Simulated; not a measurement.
# Single-point calculation, with input and output: C$_{3}$H$_{7}$NO$_{2}$

- system: C$_{3}$H$_{7}$NO$_{2}$, multiplicity 2
- method: UKS HSE06, rpa/def2-TZVP

The geometry comes from this level: PBE0-D4/def2-TZVP.

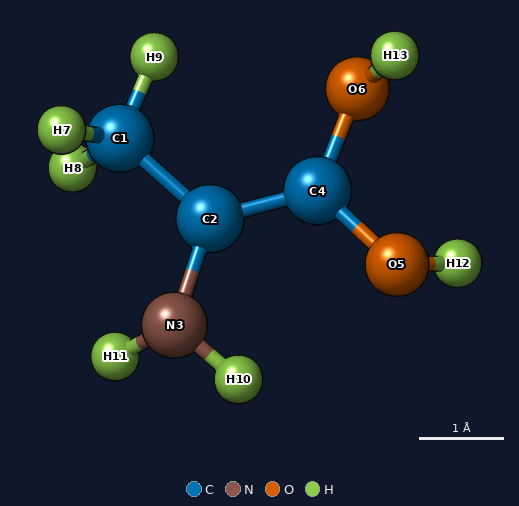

*The input geometry (ball-and-stick view, seen on its broad side; atoms are numbered from 1 in the order of the input).*

Outcome:

- outcome: refused by the program
- hardware: 4 threads of Arm Neoverse V2, 23 GiB of memory available, shared host

What went wrong:

This input holds a deliberate fault: the charge and multiplicity don't fit the number of electrons. The program refused the input: “a molecule whose nuclei and cores have a total charge of 48 cannot have a net charge of 0 together with 1 unpaired electrons”

The input:
```yaml
crystal:
  periodic: [false, false, false]
  atoms:
    - {symbol: C, position_ang: [-0.641904, -1.064034, 1.042818]}
    - {symbol: C, position_ang: [0.152706, -0.340950, 0.013311]}
    - {symbol: N, position_ang: [1.181277, -1.078802, -0.590365]}
    - {symbol: C, position_ang: [-0.031721, 0.947926, -0.270210]}
    - {symbol: O, position_ang: [0.795052, 1.605454, -1.144200]}
    - {symbol: O, position_ang: [-1.017726, 1.716827, 0.277428]}
    - {symbol: H, position_ang: [0.014545, -1.458533, 1.824606]}
    - {symbol: H, position_ang: [-1.166096, -1.918371, 0.598825]}
    - {symbol: H, position_ang: [-1.385055, -0.410889, 1.495106]}
    - {symbol: H, position_ang: [1.600092, -0.589408, -1.368348]}
    - {symbol: H, position_ang: [0.884810, -2.004380, -0.868349]}
    - {symbol: H, position_ang: [0.243048, 2.111878, -1.751279]}
    - {symbol: H, position_ang: [-0.608829, 2.448583, 0.755354]}
basis:
  gaussian: {orbitals: def2-TZVP}
magnetization: {spin_polarized: true, initial_magnetization: 1}
hamiltonian: {xc: {name: HSE06}}
correlation: {method: rpa}
scf: {lower_state_search: off}
```

Command:
```bash
dft run in.yaml --threads 4 --pin off --events-out ev --progress --plain --max-ram 10444MiB
```

The program's output:
```
Error: a molecule whose nuclei and cores have a total charge of 48 cannot have a net charge of 0 together with 1 unpaired electrons
```

Cost: the run behind this (13 atoms in its input) lasted 0.05 s of wall time on 4 threads of Arm Neoverse V2. The machine was shared, so the time is rough. The program was a development build.
